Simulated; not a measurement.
Run report: C2H8GeO, single-point calculation

C2H8GeO, SMILES CC.[O]=[GeH2], computed with B2PLYP/6-31G*, RKS.

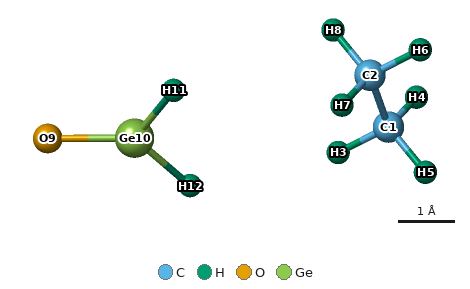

The structure (ball-and-stick view, seen at a tilt; atoms are numbered from 1 in the order of the input). Sticks mark near contacts. Bond lengths as drawn: C–C 1.52 Å, C–H 1.09 Å, Ge–H 1.52 to 1.53 Å and Ge–O 1.57 Å.

**The input**
```yaml
crystal:
  periodic: [false, false, false]
  atoms:
    - {symbol: C, position_ang: [-0.326800, 0.132200, -0.672500]}
    - {symbol: C, position_ang: [0.326800, -0.132200, 0.672500]}
    - {symbol: H, position_ang: [0.070500, -0.529600, -1.445900]}
    - {symbol: H, position_ang: [-1.407100, -0.025700, -0.629000]}
    - {symbol: H, position_ang: [-0.158600, 1.160200, -1.002400]}
    - {symbol: H, position_ang: [-0.070400, 0.529600, 1.445900]}
    - {symbol: H, position_ang: [1.407100, 0.025600, 0.628900]}
    - {symbol: H, position_ang: [0.158500, -1.160100, 1.002500]}
    - {symbol: O, position_ang: [3.723440, -4.391020, -1.601630]}
    - {symbol: Ge, position_ang: [3.005270, -3.060970, -1.160920]}
    - {symbol: H, position_ang: [3.020150, -2.508910, 0.260210]}
    - {symbol: H, position_ang: [2.207950, -2.163760, -2.101670]}
basis:
  gaussian:
    orbitals: "6-31G*"
magnetization:
  spin_polarized: false
hamiltonian:
  xc: {name: B2PLYP}
correlation:
  frozen_orbitals: {C: 1, Ge: 9, H: 0, O: 1}
```

Command:
```bash
dft run in.yaml --threads 1 --pin off --max-ram 2610MiB --events-out events.jsonl --progress --plain --runs-dir runs
```

**What the program printed**
```
Functional definition: B2PLYP
  name "B2PLYP"
  parameter a = 0.53
  parameter c = 0.27
  exchange = (1 - a)*b88_x + a*exact_x
  correlation = (1 - c)*lyp_c + c*(mp2_os + mp2_ss)
982 factors; integrals over basis functions are off by at most 6.2e-4 eV
mean field evaluation 1: about -60730.0985 eV, gradient 6.5e1 eV
mean field evaluation 2: about -60730.4666 eV, gradient 6.5e1 eV
mean field evaluation 4: about -60738.5088 eV, gradient 1.6e1 eV
mean field evaluation 8: about -60739.1489 eV, gradient 7.1e-1 eV
mean field evaluation 16: about -60739.1508 eV, gradient 1.5e-4 eV
mean field -60739.15081532 eV, -2232.1226219878 hartree, gradient 8.0e-6 eV, S^2 0.000000; 0 other end points of the search recorded, 0 dependent functions left out
12 core orbitals not correlated: weight in the atoms' cores, before any rotation towards them, 1.000 or more for the frozen orbitals, at most 0.000 for the correlated occupied ones
reference -60739.15098177 eV, -2232.1226281047 hartree; 18, 18 occupied and 66, 66 virtual orbitals, 982 factors
second order -24.02542286 eV of doubles, -0.00000000 eV of singles
Total energy: -60745.63784594 eV, -2232.3610159661 hartree
```

**Results in brief**

| quantity | value |
| --- | --- |
| outcome | converged |
| total energy | −2232.361016 hartree |
| SCF energy | −2232.122628 hartree |
| basis functions | 96 |
| SCF solution under orbital rotations | stable |
| hardware | 1 thread of Intel Xeon @ 2.70GHz, 189 GiB of memory available, shared host |
| wall time | 5.7 s |
| peak memory | 0.2 GiB |
